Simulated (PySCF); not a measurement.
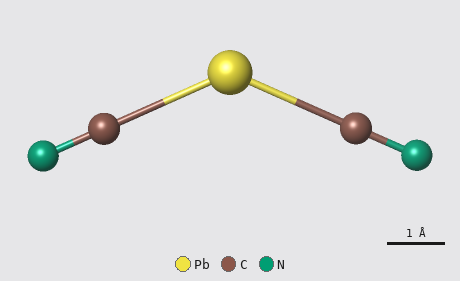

PbC2N2, before the relaxation. A ball-and-stick model, seen face on.

These are results of RKS PBE0, Pb def2-SVP with ECP60, C def2-SVP, N def2-SVP; non-relativistic Hamiltonian with scalar-relativistic core potentials; density fitting in PySCF, not measurements.

Input file:
```
mol = gto.M(atom='''
Pb     0.00000     0.00000    -0.24944
C      2.21120    -0.00000     0.74016
N      3.27910    -0.00000     1.21806
C     -2.21120     0.00000     0.74016
N     -3.27910     0.00000     1.21806''',
    basis={'Pb': 'def2-SVP', 'C': 'def2-SVP', 'N': 'def2-SVP'},
    ecp={'Pb': 'def2-SVP'},
    charge=0, spin=0)
mf = dft.RKS(mol, xc='PBE0')
mf.grids.atom_grid = (50, 194)  # f atoms: at least (60, 302), unpruned
mf = mf.density_fit()  # Pb def2-universal-JKFIT, C def2-universal-JKFIT, N def2-universal-JKFIT
mf.conv_tol = 1e-08; mf.max_cycle = 55
mf.kernel(dm0)
# quasi-Newton relaxation in Cartesian coordinates to a largest gradient under 0.00045 Eh/bohr, steps kept in the point group
```

Command:
```bash
OMP_NUM_THREADS=2 python run.py
```

### Where does the relaxation end?

The largest moves after the best rigid fit, 0.76 Å, are those of N3 and N5. By element the largest moves are N 0.76 Å, C 0.58 Å, Pb 0.57 Å. Among the contacts that change: Pb1–C2 2.423 → 2.281 Å, C2–N3 1.170 → 1.164 Å. Among the angles between lasting bonds that change: C2–Pb1–C4 131.8° → 91.7°, Pb1–C2–N3 180.0° → 173.1°. The energy falls by 77.7 kJ/mol in 13 geometry steps. The largest force component goes from 0.99 to 0.0049 eV/Å.

The structure at the end:

```xyz
5

Pb    0.0000    0.0000   -0.8202
C     1.6364    0.0000    0.7693
N     2.5625    0.0000    1.4743
C    -1.6364    0.0000    0.7693
N    -2.5625    0.0000    1.4743
```

The end point in the same view:

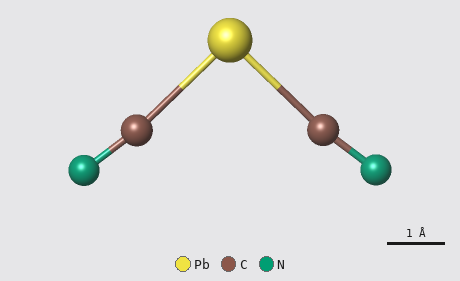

Run time: the PySCF run behind this (5 atoms in its input) needed 23 s on 2 threads of Arm Neoverse V1. The host was shared with other jobs.
